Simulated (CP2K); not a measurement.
**[AlF4]− (SMILES [F][Al-]([F])([F])[F]) at SVWN5/6-31+G(d) (spherical functions, ngrids 5)**

What is the energy difference between two shapes of [AlF4]− at SVWN5/6-31+G* (spherical functions, ngrids 5)? 

The calculation is run with CP2K 2026.2.

1 further run of the same task is left out (set aside as unsound or not needed).

## 1. The structure to begin with

The species is [AlF4]− (5 atoms), meant as a singlet with charge -1. SMILES: `[F][Al-]([F])([F])[F]`. Geometry: relaxed at PBE0-D4/def2-TZVPD.

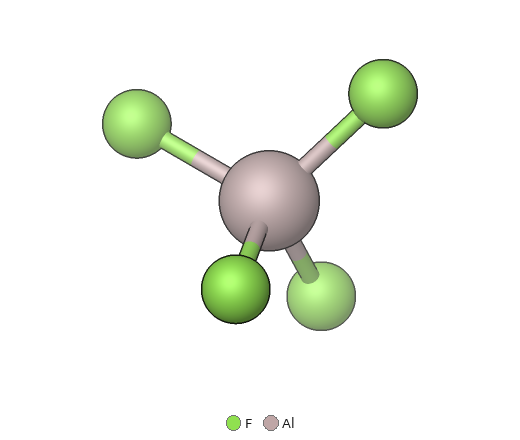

The structure, seen from a chosen angle (fluorine green, aluminium light grey).

## 2. The charge distribution at SVWN5/6-31+G(d) (spherical functions, ngrids 5)

qs.inp reads:

```
&GLOBAL
 PROJECT_NAME qs
 RUN_TYPE ENERGY_FORCE
 PRINT_LEVEL MEDIUM
&END

&FORCE_EVAL
 METHOD Quickstep
 &DFT
  BASIS_SET_FILE_NAME ./6_31pgs.basis
  POTENTIAL_FILE_NAME POTENTIAL
  CHARGE -1
  &QS
   METHOD GAPW
   EPS_DEFAULT 1.0E-10
  &END
  &MGRID
   CUTOFF 220
   REL_CUTOFF 50
   NGRIDS 5
  &END
  &POISSON
   PERIODIC NONE
   POISSON_SOLVER WAVELET
  &END
  &SCF
   SCF_GUESS ATOMIC
   EPS_SCF 5.0E-07
   MAX_SCF 40
   &OT
    MINIMIZER CG
    PRECONDITIONER FULL_ALL
   &END
   &OUTER_SCF
    EPS_SCF 5.0E-07
    MAX_SCF 5
   &END
  &END
  &XC
   &XC_FUNCTIONAL
    &LDA_X
    &END
    &LDA_C_VWN
    &END
   &END
  &END
  &LOCALIZE
   METHOD JACOBI
   OPERATOR BERRY
   EPS_LOCALIZATION 1.0E-5
   &PRINT
    &WANNIER_CENTERS
     IONS+CENTERS T
     FILENAME =centres.xyz
    &END
    &WANNIER_SPREADS
     FILENAME =spreads.txt
    &END
   &END
  &END
  &PRINT
   &MOMENTS
    PERIODIC F
    REFERENCE COM
    MAX_MOMENT 2
   &END
   &MO_CUBES
    NLUMO 5
    NHOMO -1
    WRITE_CUBE F
   &END
   &LOWDIN ON
   &END
   &HIRSHFELD OFF
   &END
   &MO_MOLDEN ON
    NDIGITS 8
    NLUMO 5
   &END
   &EEQ_CHARGES ON
   &END
   &KINETIC_ENERGY ON
   &END
  &END
 &END
 &SUBSYS
  &CELL
   ABC 14.4 14.4 14.4
   PERIODIC NONE
  &END
  &COORD
   F     -0.101500    -0.294000     1.660000
   Al     0.000000     0.000000     0.000000
   F     -1.343000     0.895800    -0.496200
   F      0.034500    -1.469900    -0.831000
   F      1.409900     0.868100    -0.332800
  &END
  &TOPOLOGY
   &CENTER_COORDINATES
   &END
  &END
  &KIND F
   BASIS_SET 6-31pGs
   POTENTIAL ALL
  &END
  &KIND Al
   BASIS_SET 6-31pGs
   POTENTIAL ALL
  &END
 &END
 &PRINT
  &FORCES ON
  &END
 &END
&END
```

Run with:

```
OMP_NUM_THREADS=1 cp2k.psmp -i qs.inp -o qs.out
```

Log:

```text
CP2K| version string:                                       CP2K version 2026.2
[...]
 GLOBAL| Method name                                                        CP2K
[...]
 GLOBAL| Run type                                                   ENERGY_FORCE
[...]
 DFT| Spin restricted Kohn-Sham (RKS) calculation                            RKS
 DFT| Multiplicity                                                             1
[...]
 DFT| Charge                                                                  -1
[...]
 FUNCTIONAL| LDA_X:
[...]
 FUNCTIONAL| LDA_C_VWN:
[...]
 QS| Method:                                                                GAPW
[...]
 QS| Density cutoff [a.u.]:                                                110.0
[...]
 QS| Relative density cutoff [a.u.]:                                        25.0
[...]
                             - Atoms:                                          5
[...]
                             - Spherical basis functions:                     94
[...]
 Number of electrons:                                                         50
[...]
     1 OT CG       0.15E+00    2.2     0.24535893      -624.2569432260 -6.24E+02
[...]
    31 OT CG       0.44E+00    1.6     0.00000047      -638.6351843321 -8.80E-11
  *** SCF run converged in    31 steps ***
[...]
  Overlap energy of the core charge distribution:               0.00000002600317
  Self energy of the core charge distribution:               -524.19582498316038
  Core Hamiltonian energy:                                   -151.72395592772503
  Hartree energy:                                              65.66662110057021
  Exchange-correlation energy:                                -18.58359633071673
[...]
 WARNING : did not converge in ot_eigensolver
 number of iterations          299  exceeded maximum
 current gradient / target gradient   4.6061393584334625E-004  /    1.0000000000000001E-005
[...]
                     Mulliken Population Analysis
 #  Atom  Element  Kind  Atomic population                           Net charge
       1     F        1          9.379467                             -0.379467
       2     Al       2         12.482159                              0.517841
       3     F        1          9.379464                             -0.379464
       4     F        1          9.379470                             -0.379470
       5     F        1          9.379439                             -0.379439
 # Total charge                             50.000000                 -1.000000
[...]
  Dipole moment [Debye]
    X=  0.2727355E-03 Y=  0.7325751E-04 Z= -0.1228320E-04  Total=      0.0002827
  Quadrupole moment [Debye*Angstrom]
[...]
 WARNING : did not converge in ot_eigensolver
 number of iterations          299  exceeded maximum
 current gradient / target gradient   4.6061392456904672E-004  /    1.0000000000000001E-005
[...]
 HOMO - LUMO gap [eV] :    7.101609
 ENERGY| Total FORCE_EVAL ( QS ) energy [hartree]           -638.635184332064000
 FORCES| Atomic forces [hartree/bohr]
 FORCES|   Atom     x               y               z               |f|
 FORCES|      1 -4.00610996E-04 -1.16473856E-03  6.57282367E-03   6.68723531E-03
 FORCES|      2 -1.77404088E-05 -1.20573438E-05  2.72677926E-06   2.16226032E-05
 FORCES|      3 -5.32025616E-03  3.54806697E-03 -1.96586563E-03   6.69018180E-03
 FORCES|      4  1.37727292E-04 -5.81758021E-03 -3.28881735E-03   6.68427467E-03
 FORCES|      5  5.60223702E-03  3.44814136E-03 -1.32202821E-03   6.70988055E-03
 FORCES| Sum     1.35674007E-06  1.83222096E-06 -1.16073546E-06
 FORCES| Total atomic force                                       2.55833619E-06
[...]
```

It also wrote centres.xyz:

```text
30
 Particles+Wannier centers. Iteration:1_0
  F         7.0650500000        7.1930500000        8.4455000000
 Al         7.1665500000        7.4870500000        6.7855000000
  F         5.8235500000        8.3828500000        6.2893000000
  F         7.2010500000        6.0171500000        5.9545000000
  F         8.5764500000        8.3551500000        6.4527000000
  X        -7.1059135970       -6.9954658964        6.8380523275
  X        -7.1989518566        6.0172528139        5.9545561837
  X        -5.8236471831       -6.0449112349        6.4527253412
  X         7.0650569379        7.1930685609       -5.9546154012
  X         5.8236422197       -6.0172129621        6.2893360596
  X         7.0317764721       -6.9905968083        6.8260427455
  X         7.1665499486       -6.9129497675        6.7854994986
  X         7.1741050277       -6.8989227548        6.6255420463
  X         7.1661946678       -6.7666088254        6.8520073472
  X         6.8289863701        7.0675685183       -5.9136612380
  X        -5.6055609849       -6.1798019293        6.5344343142
  X        -6.9788867479        5.9009823772        6.0669430525
  X         5.5968391656       -6.1469310833        6.3552850877
  X         6.9619937262        5.9190824187        6.0476188036
  X        -6.0931192045       -6.2338160689        6.5619931940
  X         7.0836147573       -7.1807620370       -6.3000344305
  X         6.0790266985       -6.2128422688        6.4198813152
  X         5.8649889604       -5.7758481335        6.4078313389
  X         5.8861442281       -6.0206764988        6.0211201185
  X        -5.8669428448       -6.0487631283        6.1794566325
  X        -7.1875494935        6.0619641171        5.6892073200
  X        -7.1951815429        6.3348094961        6.0943726790
  X        -7.1099133218        7.0572627114       -5.8897465138
  X        -5.8684377935       -5.8019045774        6.5654330715
  X         7.0673037889       -6.9408212914       -5.8826906497
```

Wall time 99 s (1 thread of Arm Neoverse V1, shared host); peak memory 0.86 GiB.

Atomic charges (e):

```tsv
atom	Mulliken	Löwdin
F1	-0.379	-0.462
Al2	+0.518	+0.848
F3	-0.379	-0.462
F4	-0.379	-0.462
F5	-0.379	-0.462
```

## 3. The distorted shape, same level

qs.inp reads:

```
&GLOBAL
 PROJECT_NAME qs
 RUN_TYPE ENERGY_FORCE
 PRINT_LEVEL MEDIUM
&END GLOBAL
&FORCE_EVAL
 METHOD QS
 &DFT
  BASIS_SET_FILE_NAME ./6_31pgs.basis
  POTENTIAL_FILE_NAME POTENTIAL
  CHARGE -1
  &QS
   METHOD GAPW
   EPS_DEFAULT 1.0E-10
  &END QS
  &MGRID
   CUTOFF 220
   REL_CUTOFF 50
   NGRIDS 5
  &END MGRID
  # cluster boundary conditions
  &POISSON
   PERIODIC NONE
   POISSON_SOLVER WAVELET
  &END POISSON
  # SCF settings
  &SCF
   SCF_GUESS ATOMIC
   EPS_SCF 5.0E-07
   MAX_SCF 40
   &OT
    MINIMIZER CG
    PRECONDITIONER FULL_ALL
   &END OT
   &OUTER_SCF
    EPS_SCF 5.0E-07
    MAX_SCF 5
   &END OUTER_SCF
  &END SCF
  # exchange and correlation
  &XC
   &XC_FUNCTIONAL
    &LDA_X
    &END LDA_X
    &LDA_C_VWN
    &END LDA_C_VWN
   &END XC_FUNCTIONAL
  &END XC
  &LOCALIZE
   METHOD JACOBI
   OPERATOR BERRY
   EPS_LOCALIZATION 1.0E-5
   &PRINT
    &WANNIER_CENTERS
     IONS+CENTERS T
     FILENAME =centres.xyz
    &END WANNIER_CENTERS
    &WANNIER_SPREADS
     FILENAME =spreads.txt
    &END WANNIER_SPREADS
   &END PRINT
  &END LOCALIZE
  # extra output
  &PRINT
   &MOMENTS
    PERIODIC F
    REFERENCE COM
    MAX_MOMENT 2
   &END MOMENTS
   &MO_CUBES
    NLUMO 5
    NHOMO -1
    WRITE_CUBE F
   &END MO_CUBES
   &LOWDIN ON
   &END LOWDIN
   &HIRSHFELD OFF
   &END HIRSHFELD
   &MO_MOLDEN ON
    NDIGITS 8
    NLUMO 5
   &END MO_MOLDEN
   &EEQ_CHARGES ON
   &END EEQ_CHARGES
   &KINETIC_ENERGY ON
   &END KINETIC_ENERGY
  &END PRINT
 &END DFT
 &SUBSYS
  &CELL
   ABC 14.3 14.3 14.3
   PERIODIC NONE
  &END CELL
  &COORD
   F     -0.112723    -0.230959     1.736077
   Al     0.111725    -0.049542     0.102833
   F     -1.249482     0.995136    -0.501030
   F     -0.018750    -1.464969    -0.885767
   F      1.442108     0.815926    -0.351195
  &END COORD
  &TOPOLOGY
   &CENTER_COORDINATES
   &END CENTER_COORDINATES
  &END TOPOLOGY
  &KIND F
   BASIS_SET 6-31pGs
   POTENTIAL ALL
  &END KIND
  &KIND Al
   BASIS_SET 6-31pGs
   POTENTIAL ALL
  &END KIND
 &END SUBSYS
 # extra output
 &PRINT
  &FORCES ON
  &END FORCES
 &END PRINT
&END FORCE_EVAL
```

Run with:

```
OMP_NUM_THREADS=1 cp2k.psmp qs.inp > qs.out
```

Log:

```text
CP2K| version string:                                       CP2K version 2026.2
[...]
 GLOBAL| Method name                                                        CP2K
[...]
 GLOBAL| Run type                                                   ENERGY_FORCE
[...]
 DFT| Spin restricted Kohn-Sham (RKS) calculation                            RKS
 DFT| Multiplicity                                                             1
[...]
 DFT| Charge                                                                  -1
[...]
 FUNCTIONAL| LDA_X:
[...]
 FUNCTIONAL| LDA_C_VWN:
[...]
 QS| Method:                                                                GAPW
[...]
 QS| Density cutoff [a.u.]:                                                110.0
[...]
 QS| Relative density cutoff [a.u.]:                                        25.0
[...]
                             - Atoms:                                          5
[...]
                             - Spherical basis functions:                     94
[...]
 Number of electrons:                                                         50
[...]
     1 OT CG       0.15E+00    1.7     0.26151900      -623.1108548171 -6.23E+02
[...]
    32 OT CG       0.26E+00    1.3     0.00000046      -638.6247760382 -1.08E-10
  *** SCF run converged in    32 steps ***
[...]
  Overlap energy of the core charge distribution:               0.00000003315221
  Self energy of the core charge distribution:               -524.19582498316038
  Core Hamiltonian energy:                                   -151.81208550217343
  Hartree energy:                                              65.75557232242001
  Exchange-correlation energy:                                -18.56657485590750
[...]
 WARNING : did not converge in ot_eigensolver
 number of iterations          299  exceeded maximum
 current gradient / target gradient   4.6976285050006695E-004  /    1.0000000000000001E-005
[...]
                     Mulliken Population Analysis
 #  Atom  Element  Kind  Atomic population                           Net charge
       1     F        1          9.354802                             -0.354802
       2     Al       2         12.450051                              0.549949
       3     F        1          9.453903                             -0.453903
       4     F        1          9.390777                             -0.390777
       5     F        1          9.350467                             -0.350467
 # Total charge                             50.000000                 -1.000000
[...]
  Dipole moment [Debye]
    X=  0.1042526E+01 Y= -0.7002961E+00 Z=  0.1001168E+01  Total=      1.6061169
  Quadrupole moment [Debye*Angstrom]
[...]
 WARNING : did not converge in ot_eigensolver
 number of iterations          299  exceeded maximum
 current gradient / target gradient   4.6976289423647700E-004  /    1.0000000000000001E-005
[...]
 HOMO - LUMO gap [eV] :    6.374190
 ENERGY| Total FORCE_EVAL ( QS ) energy [hartree]           -638.624776038233790
 FORCES| Atomic forces [hartree/bohr]
 FORCES|   Atom     x               y               z               |f|
 FORCES|      1  2.39426655E-03 -6.81017750E-03  1.73393230E-02   1.87819901E-02
 FORCES|      2 -5.40953338E-02  1.24975711E-02 -4.48747646E-02   7.13879466E-02
 FORCES|      3  2.21387268E-02 -1.94973787E-02  1.39704133E-02   3.26411312E-02
 FORCES|      4  4.40542571E-03  5.61379309E-03  1.39490458E-02   1.56683863E-02
 FORCES|      5  2.51629306E-02  8.19375057E-03 -3.82397949E-04   2.64661454E-02
 FORCES| Sum     6.01582208E-06 -2.44137191E-06  1.61956310E-06
 FORCES| Total atomic force                                       6.69129260E-06
[...]
```

It also wrote spreads.txt:

```text
25
1_0
     1      0.36737342      0.36612487
     2      0.04575866      0.04573979
     3      0.04580757      0.04578867
     4      0.04590961      0.04589062
     5      0.04588246      0.04586350
     6      0.36755132      0.36632378
     7      0.36835126      0.36712521
     8      0.02237098      0.02236647
     9      0.36772224      0.36648558
    10      1.53030598      1.50833298
    11      1.60861296      1.58454296
    12      1.59984817      1.57633893
    13      1.64456464      1.61913616
    14      1.63129847      1.60733403
    15      1.62647324      1.60171089
    16      1.64648825      1.62196783
    17      1.61614693      1.59223813
    18      1.61424561      1.58944100
    19      1.61014817      1.58696968
    20      1.52702074      1.50497471
    21      1.63184103      1.60687787
    22      1.68692168      1.66137723
    23      1.63225743      1.60720763
    24      1.62881216      1.60379045
    25      1.64792970      1.62185998
 Total    27.5596426845   27.1658089697
```

It took 80 s on 1 thread of Arm Neoverse V1, shared host; peak memory 0.74 GiB.

Atomic charges (e):

```tsv
atom	Mulliken	Löwdin
F1	-0.355	-0.442
Al2	+0.550	+0.891
F3	-0.454	-0.529
F4	-0.391	-0.479
F5	-0.350	-0.442
```

## 4. Summary of results

At SVWN5/6-31+G* (spherical functions, ngrids 5):

| quantity | value |
| --- | --- |
| first shape: total energy | -638.63518 Eh |
| first shape: HOMO energy | -3.65 eV |
| first shape: LUMO energy | 3.45 eV |
| first shape: HOMO–LUMO gap (to an unbound level, set by the basis) | 7.10 eV |
| first shape: largest force on an atom | 0.345 eV/Å |
| distorted shape: total energy | -638.62478 Eh |
| distorted shape: HOMO energy | -3.08 eV |
| distorted shape: LUMO energy | 3.30 eV |
| distorted shape: HOMO–LUMO gap (to an unbound level, set by the basis) | 6.37 eV |
| distorted shape: largest force on an atom | 3.671 eV/Å |
| energy change with the atoms displaced | 0.283 eV |

What this shows: With the atoms displaced the energy rises by 0.28 eV (27.3 kJ/mol). The first shape isn't relaxed at this level, so the change isn't measured from a minimum. The largest force (first shape) is 0.35 eV/Å: the shape isn't a stationary point for this species at this level.
